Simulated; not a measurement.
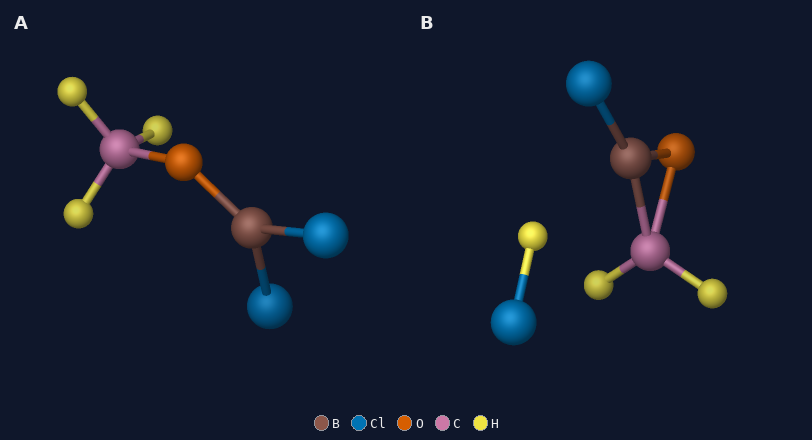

2 stationary structures of one formula. Geometries: PBE0-D4/def2-TZVP. Electronic energies: B97M-V/def2-TZVPP, without zero-point energy. Each is one conformer, not always the lowest.

**Which structure is the most stable?**

A is lowest (Cs, a minimum); B lies 2.520 eV above it (Cs, a minimum).

Give E(B) − E(A) in eV at these levels too: direct RPA on PBE orbitals (frozen core)/def2-TZVPP; B2PLYP (frozen core)/def2-TZVPP; ωB97M-V/def2-TZVPP; r2SCAN-D4/def2-TZVPP; ωB97X-V/def2-TZVPP; PBE-QIDH (frozen core)/def2-TZVPP; r2SCAN0-D4/def2-TZVPP; B3LYP-D4/def2-TZVPP.

```
                                              level  E(B) − E(A) (eV)
direct RPA on PBE orbitals (frozen core)/def2-TZVPP            +2.445
                    B2PLYP (frozen core)/def2-TZVPP            +2.540
                                 ωB97M-V/def2-TZVPP            +2.570
                               r2SCAN-D4/def2-TZVPP            +2.574
                                 ωB97X-V/def2-TZVPP            +2.588
                  PBE-QIDH (frozen core)/def2-TZVPP            +2.665
                              r2SCAN0-D4/def2-TZVPP            +2.673
                                B3LYP-D4/def2-TZVPP            +2.555
```

Cost: 18 timed runs behind this (inputs of 8 atoms) took 1.9 to 8 s of wall time each (median 4 s), on 4 threads of Arm Neoverse V1 or Arm Neoverse V2. Of these: B3LYP-D4/def2-TZVPP (2 runs), 1.9 to 2.2 s each; B97M-V/def2-TZVPP (2 runs), 7 to 8 s each. Each time covers all that its run computed. The hosts were shared, and the program was a development build.
